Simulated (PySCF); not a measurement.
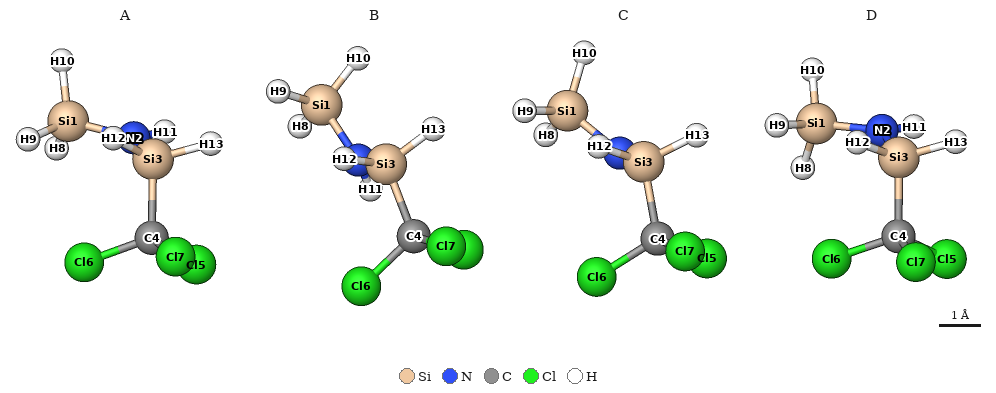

4 geometries from one relaxation of CH6Cl3NSi2, in shuffled order. Style: ball-and-stick. Shown from a free direction.

The start comes from GFN2-xTB. Its atoms were then displaced at random by about 0.01 Å.

These are results of PBE0-D3(BJ)/def2-SVP geometry optimisation, gas phase in PySCF 2.14.0, density-fitted response routines, not measurements. 

Q: Order the frames from highest to lowest energy.

A: B, C, A, D. They are steps 0, 5, 8, 19, at +0.315 eV, +0.099 eV, +0.037 eV relative to the last. The energy falls by 0.315 eV in 19 geometry steps. The atom that moves furthest after the best rigid fit is H11 (1.89 Å). By element the largest moves are H 1.89 Å, Cl 1.05 Å, N 0.96 Å, Si 0.47 Å, C 0.35 Å. Some distances before and after: Si1–H10 1.448 → 1.495 Å, Si3–C4 1.886 → 1.924 Å, Si1–H8 1.458 → 1.495 Å, Si1–N2 1.772 → 1.751 Å. Bond angles that change, for instance: N2–Si1–H8 105.1° → 113.0°, N2–Si3–C4 104.4° → 110.8°, H8–Si1–H10 114.0° → 107.8°. Cost: 9.5 min on 1 thread of Intel(R) Xeon(R) Processor @ 2.50GHz, on a shared host.
